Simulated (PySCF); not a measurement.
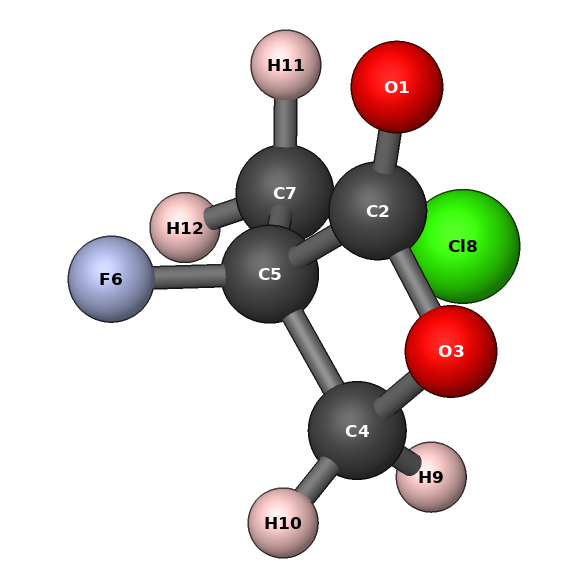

Geometry: an image of a reaction path computed with GFN2-xTB, not a minimum. Level of theory: GIAO PBE0/pcSseg-1 NMR shielding, non-relativistic, gas phase (PySCF 2.14.0). Principal shieldings σ11 ≤ σ22 ≤ σ33, span Ω = σ33 − σ11, skew κ = 3(σiso − σ22)/Ω.

Give the shielding tensors of the F atoms.

```csv
atom,σ11,σ22,σ33,σiso,Ω,κ
F6,327.4,349.3,373.0,349.9,45.5,0.04
```

Shieldings and span in ppm.

Cost: the PBE0/pcSseg-1 NMR shielding run behind this (12 atoms in its input) took 54 s (wall time) on one thread (processor not recorded).
